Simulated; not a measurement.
# Structure: Blue phosphorene bilayer

Blue phosphorene bilayer; a = 3.250 Å in the plane. This is the relaxed structure, by PBE with D3(BJ) dispersion.

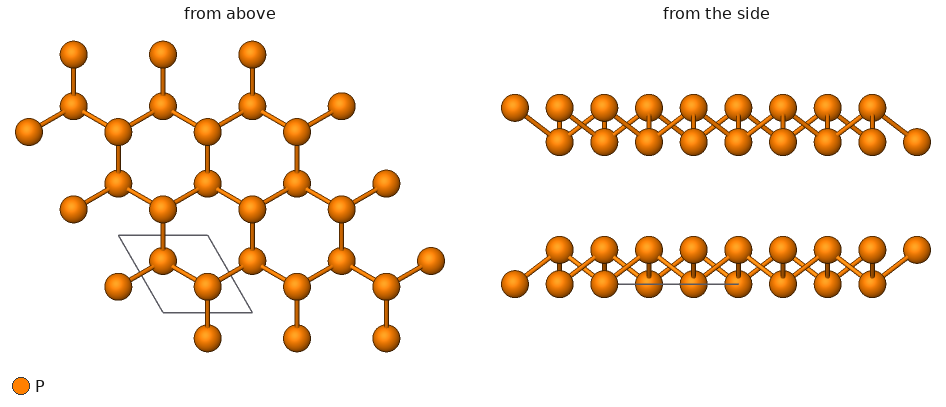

Two layers lie on one another. The gap between them, from the highest nuclei of one to the lowest of the next, measures 3.92 Å, and no bonds cross it. Atoms on its two sides lie straight above one another. Around each P lie three P, 2.25 Å away.

Measured cost: 35 s on 2 threads of Arm Neoverse V2, shared host (cell relaxation, PBE-D3(BJ), P, 4 atoms, k-mesh 12×12×1, cutoff 420 eV).
